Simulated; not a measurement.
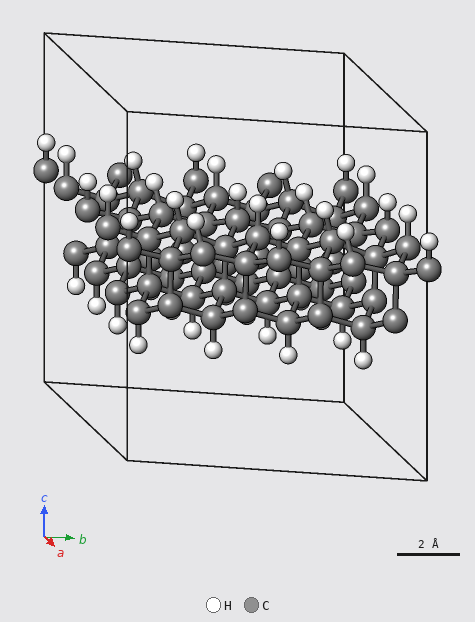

**Figure 1.** The starting structure (ball-and-stick view of the 2 × 2 repeat of the cell, with the vacuum cut short, seen slightly off an axis). An atom can appear more than once, as a periodic image.

Molecular dynamics of C2H (part 1 of 2)

The run: molecular dynamics of C2H (slab, 24 atoms in the cell). Method and program: DFT PBEsol, scalar-relativistic, plane waves, PAW, PAW set soft_1, no spin polarisation.

The input holds or restrains some coordinates. It belongs to a series of runs on one base structure; here: dynamics from the last frame of the run before.

### Input
```yaml
accuracy: low
crystal:
  lattice:
    - [5.048742, 0.0, 0.0]
    - [2.524371, 4.372339, 0.0]
    - [0.0, 0.0, 16.776426]
  atoms:
    - { symbol: H, position: [0.1666667, 0.1666667, 0.0596075] }
    - { symbol: H, position: [0.6666667, 0.1666667, 0.0596075] }
    - { symbol: H, position: [0.1666667, 0.6666667, 0.0596075] }
    - { symbol: H, position: [0.6666667, 0.6666667, 0.0596075] }
    - { symbol: C, position: [0.1666667, 0.1666667, 0.1251757] }
    - { symbol: C, position: [0.6666667, 0.1666667, 0.1251757] }
    - { symbol: C, position: [0.1666667, 0.6666667, 0.1251757] }
    - { symbol: C, position: [0.6666667, 0.6666667, 0.1251757] }
    - { symbol: C, position: [-0.1666667, 0.3333333, 0.1558905] }
    - { symbol: C, position: [0.3333333, 0.3333333, 0.1558905] }
    - { symbol: C, position: [-0.1666667, 0.8333333, 0.1558905] }
    - { symbol: C, position: [0.3333333, 0.8333333, 0.1558905] }
    - { symbol: C, position: [-0.19033166, 0.34527806, 0.24734982] }
    - { symbol: C, position: [0.34708998, 0.32360888, 0.25055639] }
    - { symbol: C, position: [-0.16159344, 0.84018634, 0.2513089] }
    - { symbol: C, position: [0.32033257, 0.84526735, 0.24240306] }
    - { symbol: C, position: [-0.00158536, 0.01327662, 0.27586738] }
    - { symbol: C, position: [0.49222357, 0.01260891, 0.27934146] }
    - { symbol: C, position: [-0.02351954, 0.51188782, 0.27490316] }
    - { symbol: C, position: [0.47923796, 0.51146629, 0.28142906] }
    - { symbol: H, position: [0.45659037, 0.02257806, 0.34512214] }
    - { symbol: H, position: [-0.05919883, 0.47270627, 0.3362434] }
    - { symbol: H, position: [0.52003437, 0.45055737, 0.3455799] }
    - { symbol: H, position: [0.04233546, 1.00203915, 0.33506954] }
basis:
  ecutwfc: 420.0
kpoints:
  mp_grid: { grid: [3, 3, 1] }
hamiltonian:
  xc: pbesol
  pseudopotentials: { kind: paw, paw: { folder: soft_1 } }
scf:
  occupations: { method: fermi_dirac, width: 0.02 }
  lower_state_search: "off"
md:
  timestep: 0.5
  n_steps: 210
  ensemble: nvt_nose_hoover
  temperature: 1350.0
  initial_velocities: maxwell_boltzmann
  seed: 920256
  nose_hoover: { tau: 100.0, chain_length: 3 }
  constraints: [{ sites: [0, 1, 2, 3, 4, 5, 6, 7, 8, 9, 10, 11] }]
```

Hardware: 1 thread of Arm Neoverse V1, 24 GiB of memory available, shared host.

Command:
```bash
dft run input.yaml --threads 1 --pin off --max-ram 3072MiB --backend cpu --events-out ev --progress --plain --runs-dir out
```

### Output
```
Warning: md: disabling space-group detection — thermal motion breaks the input geometry's symmetry, so no spatial operation reduces the k-mesh or symmetrises the density; time reversal is kept, so that k and −k are solved as one point where they differ and the mesh holds both, and exact exchange and, on two spinor components, a DFT+U term hold to it where the run has them: on two components no moment then forms, and a state that bears one, which a typed moment (crystal.atoms[].spin; refused beside efield: under a hybrid functional) reaches, can lie lower, under hf by electronvolts; crystal.symmetry.detect: false (a key that needs symmetry detection or time reversal refuses this as the deck is read) with time_reversal: false beside it drops time reversal too
Warning: [file] the record states the generating functional pbe (its physics header spells it `PBE`), which answers neither for hamiltonian.xc's functional nor for the pbesol family's — results may be inconsistent (PPs are generated against a specific XC)
Warning: [file] the record states the generating functional pbe (its physics header spells it `PBE`), which answers neither for hamiltonian.xc's functional nor for the pbesol family's — results may be inconsistent (PPs are generated against a specific XC)
Engine: dft, aarch64-unknown-linux-gnu
Pseudopotentials: kind: paw
Pseudopotential: H, paw, valence charge 1, recommended cutoff 420 eV (normal), [file]
Pseudopotential: C, paw, valence charge 4, recommended cutoff 420 eV (normal), [file]
Functional definition: PBEsol
  exchange = pbesol_x
  correlation = pbesol_c
Crystal: 24 atoms, lattice volume = 370.336 Å³
Basis set: ecut = 420 eV, 7311 PW (Γ), exchange–correlation on 72×72×240 points (8 copies of the dense FFT grid, shifted against one another)
Bands: 60, of which v1, the nominal top of the filled ones, is band 36 counted from 1 (35 counted from 0)
Symmetry: 1 space group operations
k-points: 5 of 9 (time reversal used)
Non-local potential: H, projectors of the file, l = 0: 2, l = 1: 1
Non-local potential: C, projectors of the file, l = 0: 2, l = 1: 2, l = 2: 1
PAW form: soft (Blöchl's): semilocal exchange-correlation on the pseudo side does not see the compensation charge
PAW frozen core: C, regenerated for the run's functional, and the local potential with it (the file was generated under x = pbe(κ = 0.804, μ = 0.2195149727645171), c = pbe(β = 0.06672455060314922))
PAW one-centre angular grid: H, 110 points (default); XC on 64 Gauss nodes
PAW one-centre angular grid: C, 110 points (default); XC on 64 Gauss nodes
Initial density: superposition of atomic densities (neutral atoms: chi_scale 0, normalization atom)
Initial wavefunctions: pseudopotential atomic-orbital guess
Functional: x = pbesol(κ = 0.804, μ = 0.12345679012345678), c = pbesol(β = 0.046)
SCF iter   1: F=—  HF=-4082.026063 eV  |F-HF|=—  |Δ(HF+E_count)|=         —  Δρ=8.48e-2  dr2=2.70e1  ethr=3.10e-3  ⟨swp⟩=8.4  Hψ=1718  notcnv=0  defer=37
preconditioner: auto → Resta (q_TF=auto, 2.077 Å⁻¹)  ε∞=1.9  [insulator: Δε(μ)=5.951 eV  Ē_g=17.119 eV  σ=0.020 eV  W_gap=1.00  n_scr=64 (ndim 8)  ℏωp=16.4 eV  f_vac=0.560  D(μ)=0.00/eV (n_scr^D=0)  ε∞_Penn≈1.9  vacuum switching on, ρ_ref=2.1e-2 e/Å³]
SCF iter   2: F=—  HF=-4073.391068 eV  |F-HF|=—  |Δ(HF+E_count)|=    8.63e0  Δρ=3.80e-2  dr2=3.77e0  ethr=3.10e-3  ⟨swp⟩=4.6  Hψ=683  notcnv=0  defer=78
SCF iter   3: F=—  HF=-4072.178524 eV  |F-HF|=—  |Δ(HF+E_count)|=    1.21e0  Δρ=6.98e-3  dr2=1.28e-1  ethr=3.10e-3  ⟨swp⟩=6.6  Hψ=681  notcnv=0  defer=83
SCF iter   4: F=—  HF=-4072.170885 eV  |F-HF|=—  |Δ(HF+E_count)|=   7.64e-3  Δρ=1.60e-3  dr2=5.73e-3  ethr=1.77e-4  ⟨swp⟩=5.6  Hψ=546  notcnv=0  defer=83
SCF iter   5: F=—  HF=-4072.173730 eV  |F-HF|=—  |Δ(HF+E_count)|=   2.85e-3  Δρ=5.65e-4  dr2=1.47e-3  ethr=7.95e-6  ⟨swp⟩=3.4  Hψ=568  notcnv=0  defer=78
SCF iter   6: F=—  HF=-4072.173601 eV  |F-HF|=—  |Δ(HF+E_count)|=   1.30e-4  Δρ=1.74e-4  dr2=6.05e-5  ethr=2.04e-6  ⟨swp⟩=2.0  Hψ=375  notcnv=0  defer=78
SCF iter   7: F=—  HF=-4072.173673 eV  |F-HF|=—  |Δ(HF+E_count)|=   7.26e-5  Δρ=3.54e-5  dr2=4.22e-6  ethr=8.40e-8  ⟨swp⟩=2.0  Hψ=402  notcnv=0  defer=78
SCF iter   8: F=—  HF=-4072.173577 eV  |F-HF|=—  |Δ(HF+E_count)|=   9.59e-5  Δρ=9.42e-6  dr2=3.45e-7  ethr=5.86e-9  ⟨swp⟩=2.0  Hψ=419  notcnv=0  defer=78
SCF iter   9: F=—  HF=-4072.173577 eV  |F-HF|=—  |Δ(HF+E_count)|=   9.99e-9  Δρ=3.04e-6  dr2=2.79e-8  ethr=4.79e-10  ⟨swp⟩=2.0  Hψ=386  notcnv=0  defer=78
SCF iter  10: F=-4072.173577 eV  HF=-4072.173577 eV  |F-HF|=2.15e-9  |Δ(HF+E_count)|=   1.89e-8  Δρ=9.75e-7  dr2=5.10e-9  ethr=3.33e-11  ⟨swp⟩=4.8  Hψ=865  notcnv=0
SCF 1 converged in 10 iterations: F = -4072.173577 eV  dr2 = 5.10e-9
  greatest PAW one-centre occupation: 0.663 electrons in one spin orbital (limit 2), on the C atom at site 16 (counted from 0), in its partial waves of l = 0
md step     0: t =     0.00 fs  T =  1350.0 K  F+E_penalty+E_count = -4072.17357741 eV  E_kin = 2.094012 eV  conserved = -4070.07956543 eV  (10 SCF iters)
Initial density: handed on by an earlier stage of this run
Initial wavefunctions: those handed on with the density
iter 1 solved again at ethr=2.78e-5 eV; its pass at ethr=3.10e-3 eV (dr2=2.00e-2 eV) is discarded
SCF iter   1: F=—  HF=-4072.086000 eV  |F-HF|=—  |Δ(HF+E_count)|=         —  Δρ=2.96e-3  dr2=2.01e-2  ethr=2.78e-5  ⟨swp⟩=6.6  Hψ=1694  notcnv=0
preconditioner: auto → Resta (q_TF=auto, 2.077 Å⁻¹)  ε∞=2.1  [insulator: Δε(μ)=2.668 eV  Ē_g=15.271 eV  σ=0.020 eV  W_gap=1.00  n_scr=64 (ndim 8)  ℏωp=16.4 eV  f_vac=0.595  D(μ)=0.00/eV (n_scr^D=0)  ε∞_Penn≈2.1  vacuum switching on, ρ_ref=1.7e-2 e/Å³]
SCF iter   2: F=—  HF=-4072.080680 eV  |F-HF|=—  |Δ(HF+E_count)|=   5.32e-3  Δρ=1.23e-3  dr2=2.34e-3  ethr=2.78e-5  ⟨swp⟩=2.4  Hψ=536  notcnv=0
SCF iter   3: F=—  HF=-4072.080282 eV  |F-HF|=—  |Δ(HF+E_count)|=   3.98e-4  Δρ=3.27e-4  dr2=1.83e-4  ethr=3.25e-6  ⟨swp⟩=2.0  Hψ=533  notcnv=0
SCF iter   4: F=—  HF=-4072.080277 eV  |F-HF|=—  |Δ(HF+E_count)|=   4.90e-6  Δρ=6.64e-5  dr2=1.12e-5  ethr=2.55e-7  ⟨swp⟩=2.0  Hψ=464  notcnv=0
SCF iter   5: F=—  HF=-4072.080179 eV  |F-HF|=—  |Δ(HF+E_count)|=   9.89e-5  Δρ=1.77e-5  dr2=1.29e-6  ethr=1.55e-8  ⟨swp⟩=2.2  Hψ=470  notcnv=0
SCF iter   6: F=—  HF=-4072.080179 eV  |F-HF|=—  |Δ(HF+E_count)|=   2.72e-7  Δρ=4.55e-6  dr2=9.62e-8  ethr=1.80e-9  ⟨swp⟩=2.6  Hψ=450  notcnv=0
SCF iter   7: F=-4072.080179 eV  HF=-4072.080179 eV  |F-HF|=7.73e-10  |Δ(HF+E_count)|=   4.69e-8  Δρ=1.70e-6  dr2=1.36e-8  ethr=3.33e-11  ⟨swp⟩=5.0  Hψ=985  notcnv=0
SCF 2 converged in 7 iterations: F = -4072.080179 eV  dr2 = 1.36e-8
md step     1: t =     0.50 fs  T =  1289.7 K  F+E_penalty+E_count = -4072.08017882 eV  E_kin = 2.000482 eV  conserved = -4070.07969778 eV  (7 SCF iters)
[... from here on the SCF iterations and repeated set-up lines of each step are left out, up to the last step ...]
md step     2: t =     1.00 fs  T =  1215.2 K  F+E_penalty+E_count = -4071.96375434 eV  E_kin = 1.884849 eV  conserved = -4070.07891043 eV  (7 SCF iters)
md step     3: t =     1.50 fs  T =  1136.6 K  F+E_penalty+E_count = -4071.83983617 eV  E_kin = 1.762964 eV  conserved = -4070.07689130 eV  (7 SCF iters)
md step     4: t =     2.00 fs  T =  1073.8 K  F+E_penalty+E_count = -4071.74019755 eV  E_kin = 1.665520 eV  conserved = -4070.07472352 eV  (7 SCF iters)
md step     5: t =     2.50 fs  T =  1046.2 K  F+E_penalty+E_count = -4071.69680329 eV  E_kin = 1.622831 eV  conserved = -4070.07405936 eV  (4 SCF iters)
md step     6: t =     3.00 fs  T =  1059.3 K  F+E_penalty+E_count = -4071.71841834 eV  E_kin = 1.643122 eV  conserved = -4070.07544385 eV  (4 SCF iters)
md step     7: t =     3.50 fs  T =  1099.5 K  F+E_penalty+E_count = -4071.78303269 eV  E_kin = 1.705499 eV  conserved = -4070.07775999 eV  (4 SCF iters)
md step     8: t =     4.00 fs  T =  1144.2 K  F+E_penalty+E_count = -4071.85380643 eV  E_kin = 1.774715 eV  conserved = -4070.07941600 eV  (3 SCF iters)
md step     9: t =     4.50 fs  T =  1175.4 K  F+E_penalty+E_count = -4071.90247843 eV  E_kin = 1.823244 eV  conserved = -4070.07967427 eV  (3 SCF iters)
md step    10: t =     5.00 fs  T =  1188.2 K  F+E_penalty+E_count = -4071.92127478 eV  E_kin = 1.843037 eV  conserved = -4070.07880802 eV  (7 SCF iters)
md step    11: t =     5.50 fs  T =  1188.3 K  F+E_penalty+E_count = -4071.92002036 eV  E_kin = 1.843241 eV  conserved = -4070.07749041 eV  (4 SCF iters)
md step    12: t =     6.00 fs  T =  1187.0 K  F+E_penalty+E_count = -4071.91655022 eV  E_kin = 1.841130 eV  conserved = -4070.07628429 eV  (4 SCF iters)
md step    13: t =     6.50 fs  T =  1195.0 K  F+E_penalty+E_count = -4071.92807272 eV  E_kin = 1.853609 eV  conserved = -4070.07549226 eV  (3 SCF iters)
md step    14: t =     7.00 fs  T =  1219.9 K  F+E_penalty+E_count = -4071.96619602 eV  E_kin = 1.892195 eV  conserved = -4070.07520645 eV  (3 SCF iters)
md step    15: t =     7.50 fs  T =  1264.3 K  F+E_penalty+E_count = -4072.03510171 eV  E_kin = 1.961090 eV  conserved = -4070.07540831 eV  (3 SCF iters)
md step    16: t =     8.00 fs  T =  1326.2 K  F+E_penalty+E_count = -4072.13158429 eV  E_kin = 2.057158 eV  conserved = -4070.07602872 eV  (3 SCF iters)
md step    17: t =     8.50 fs  T =  1399.6 K  F+E_penalty+E_count = -4072.24610234 eV  E_kin = 2.170972 eV  conserved = -4070.07695057 eV  (3 SCF iters)
md step    18: t =     9.00 fs  T =  1475.5 K  F+E_penalty+E_count = -4072.36464832 eV  E_kin = 2.288705 eV  conserved = -4070.07799018 eV  (3 SCF iters)
md step    19: t =     9.50 fs  T =  1544.1 K  F+E_penalty+E_count = -4072.47165116 eV  E_kin = 2.395031 eV  conserved = -4070.07889400 eV  (3 SCF iters)
md step    20: t =    10.00 fs  T =  1596.9 K  F+E_penalty+E_count = -4072.55387586 eV  E_kin = 2.476957 eV  conserved = -4070.07941190 eV  (7 SCF iters)
md step    21: t =    10.50 fs  T =  1629.3 K  F+E_penalty+E_count = -4072.60404359 eV  E_kin = 2.527247 eV  conserved = -4070.07949155 eV  (4 SCF iters)
md step    22: t =    11.00 fs  T =  1640.6 K  F+E_penalty+E_count = -4072.62132670 eV  E_kin = 2.544738 eV  conserved = -4070.07946310 eV  (4 SCF iters)
md step    23: t =    11.50 fs  T =  1630.9 K  F+E_penalty+E_count = -4072.60649582 eV  E_kin = 2.529663 eV  conserved = -4070.07985947 eV  (4 SCF iters)
md step    24: t =    12.00 fs  T =  1596.9 K  F+E_penalty+E_count = -4072.55467128 eV  E_kin = 2.477039 eV  conserved = -4070.08078321 eV  (4 SCF iters)
md step    25: t =    12.50 fs  T =  1532.0 K  F+E_penalty+E_count = -4072.45445643 eV  E_kin = 2.376241 eV  conserved = -4070.08146572 eV  (3 SCF iters)
md step    26: t =    13.00 fs  T =  1432.3 K  F+E_penalty+E_count = -4072.29904320 eV  E_kin = 2.221595 eV  conserved = -4070.08077649 eV  (4 SCF iters)
md step    27: t =    13.50 fs  T =  1306.6 K  F+E_penalty+E_count = -4072.10168523 eV  E_kin = 2.026666 eV  conserved = -4070.07841495 eV  (4 SCF iters)
md step    28: t =    14.00 fs  T =  1177.8 K  F+E_penalty+E_count = -4071.89906317 eV  E_kin = 1.826982 eV  conserved = -4070.07553995 eV  (4 SCF iters)
md step    29: t =    14.50 fs  T =  1072.6 K  F+E_penalty+E_count = -4071.73416767 eV  E_kin = 1.663734 eV  conserved = -4070.07396047 eV  (3 SCF iters)
md step    30: t =    15.00 fs  T =  1005.3 K  F+E_penalty+E_count = -4071.63031855 eV  E_kin = 1.559413 eV  conserved = -4070.07451214 eV  (7 SCF iters)
md step    31: t =    15.50 fs  T =   971.2 K  F+E_penalty+E_count = -4071.57905512 eV  E_kin = 1.506388 eV  conserved = -4070.07636832 eV  (4 SCF iters)
md step    32: t =    16.00 fs  T =   952.5 K  F+E_penalty+E_count = -4071.55160652 eV  E_kin = 1.477410 eV  conserved = -4070.07801171 eV  (4 SCF iters)
md step    33: t =    16.50 fs  T =   932.4 K  F+E_penalty+E_count = -4071.52091686 eV  E_kin = 1.446327 eV  conserved = -4070.07853738 eV  (4 SCF iters)
md step    34: t =    17.00 fs  T =   903.8 K  F+E_penalty+E_count = -4071.47583676 eV  E_kin = 1.401956 eV  conserved = -4070.07798000 eV  (4 SCF iters)
md step    35: t =    17.50 fs  T =   869.8 K  F+E_penalty+E_count = -4071.42176624 eV  E_kin = 1.349171 eV  conserved = -4070.07686374 eV  (3 SCF iters)
md step    36: t =    18.00 fs  T =   839.5 K  F+E_penalty+E_count = -4071.37345235 eV  E_kin = 1.302188 eV  conserved = -4070.07571950 eV  (3 SCF iters)
md step    37: t =    18.50 fs  T =   823.2 K  F+E_penalty+E_count = -4071.34703453 eV  E_kin = 1.276814 eV  conserved = -4070.07488199 eV  (3 SCF iters)
md step    38: t =    19.00 fs  T =   828.5 K  F+E_penalty+E_count = -4071.35468304 eV  E_kin = 1.285078 eV  conserved = -4070.07449673 eV  (3 SCF iters)
md step    39: t =    19.50 fs  T =   859.1 K  F+E_penalty+E_count = -4071.40203676 eV  E_kin = 1.332595 eV  conserved = -4070.07459301 eV  (3 SCF iters)
md step    40: t =    20.00 fs  T =   914.1 K  F+E_penalty+E_count = -4071.48758607 eV  E_kin = 1.417911 eV  conserved = -4070.07512566 eV  (7 SCF iters)
md step    41: t =    20.50 fs  T =   988.5 K  F+E_penalty+E_count = -4071.60341798 eV  E_kin = 1.533252 eV  conserved = -4070.07596099 eV  (4 SCF iters)
md step    42: t =    21.00 fs  T =  1074.5 K  F+E_penalty+E_count = -4071.73738576 eV  E_kin = 1.666726 eV  conserved = -4070.07685042 eV  (4 SCF iters)
md step    43: t =    21.50 fs  T =  1164.4 K  F+E_penalty+E_count = -4071.87696525 eV  E_kin = 1.806132 eV  conserved = -4070.07747152 eV  (4 SCF iters)
md step    44: t =    22.00 fs  T =  1252.9 K  F+E_penalty+E_count = -4072.01395593 eV  E_kin = 1.943456 eV  conserved = -4070.07763363 eV  (4 SCF iters)
md step    45: t =    22.50 fs  T =  1339.0 K  F+E_penalty+E_count = -4072.14682652 eV  E_kin = 2.076911 eV  conserved = -4070.07758987 eV  (3 SCF iters)
md step    46: t =    23.00 fs  T =  1422.7 K  F+E_penalty+E_count = -4072.27656739 eV  E_kin = 2.206782 eV  conserved = -4070.07803650 eV  (3 SCF iters)
md step    47: t =    23.50 fs  T =  1499.7 K  F+E_penalty+E_count = -4072.39675597 eV  E_kin = 2.326167 eV  conserved = -4070.07944422 eV  (4 SCF iters)
md step    48: t =    24.00 fs  T =  1557.3 K  F+E_penalty+E_count = -4072.48737538 eV  E_kin = 2.415562 eV  conserved = -4070.08128973 eV  (4 SCF iters)
md step    49: t =    24.50 fs  T =  1579.8 K  F+E_penalty+E_count = -4072.52268386 eV  E_kin = 2.450527 eV  conserved = -4070.08225291 eV  (4 SCF iters)
md step    50: t =    25.00 fs  T =  1559.7 K  F+E_penalty+E_count = -4072.49001177 eV  E_kin = 2.419338 eV  conserved = -4070.08137020 eV  (7 SCF iters)
md step    51: t =    25.50 fs  T =  1505.7 K  F+E_penalty+E_count = -4072.40328570 eV  E_kin = 2.335566 eV  conserved = -4070.07898492 eV  (4 SCF iters)
```

Cost: the PBEsol dynamics run behind this (24 atoms in its input) took 20 min of wall time on one thread of Arm Neoverse V1. The machine was shared, and the program was a development build.
